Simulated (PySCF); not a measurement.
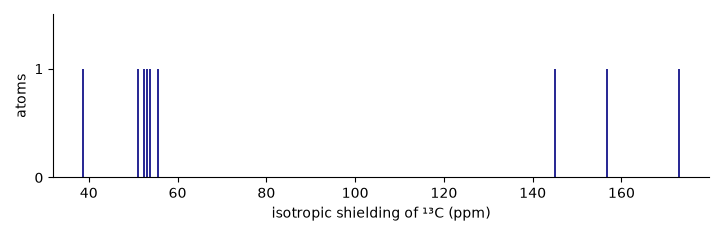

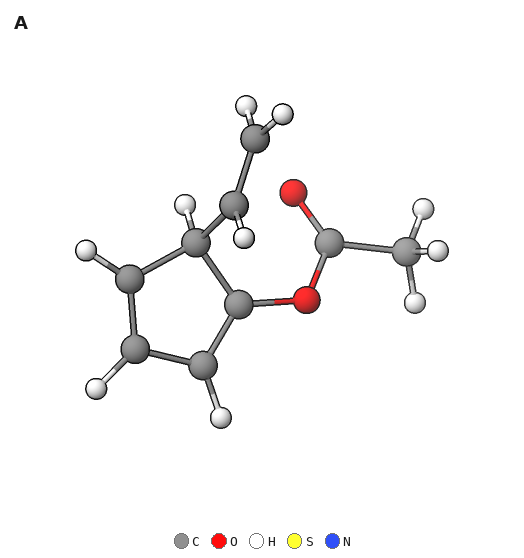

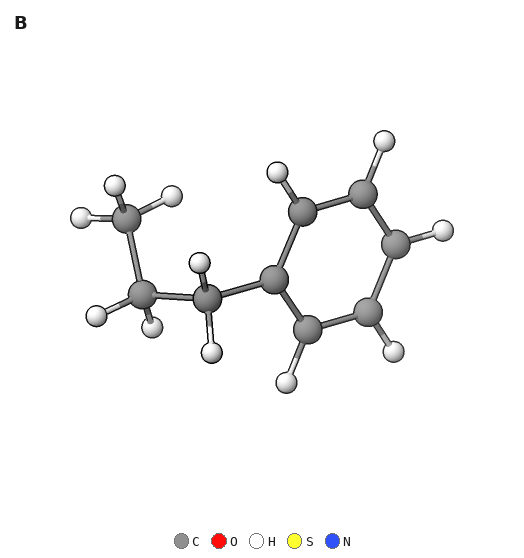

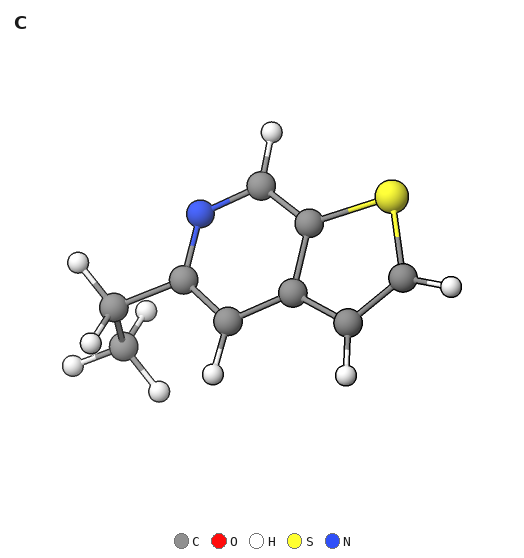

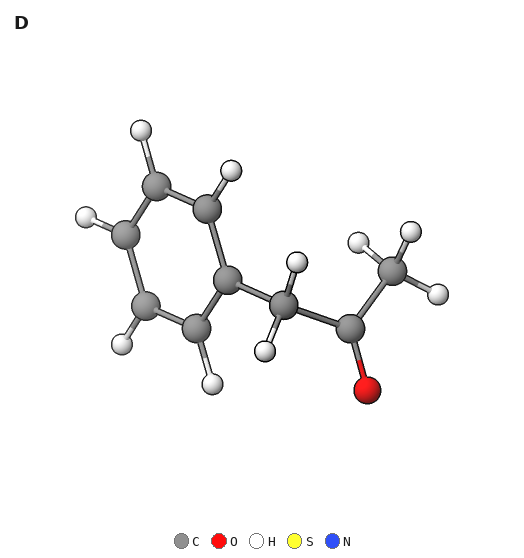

The sticks are computed shieldings of one of the molecules, for one fixed geometry (GFN2-xTB) without averaging over rotations. Low shielding means a high chemical shift. Method: GIAO PBE0/pcSseg-1 NMR shielding, non-relativistic, gas phase (PySCF 2.14.0).

> Match the spectrum to a structure.

B, `CCCc1ccccc1`. Its 9 C atoms give lines at 38.7, 51.1, 52.4, 53.1, 53.8, 55.7, 144.9, 156.8, 173.0 ppm.

Timing: 3 timed runs behind this (PBE0/pcSseg-1 NMR shielding; inputs of 20 to 21 atoms) needed 39 to 85 s of wall time each, on one thread (processor not recorded).
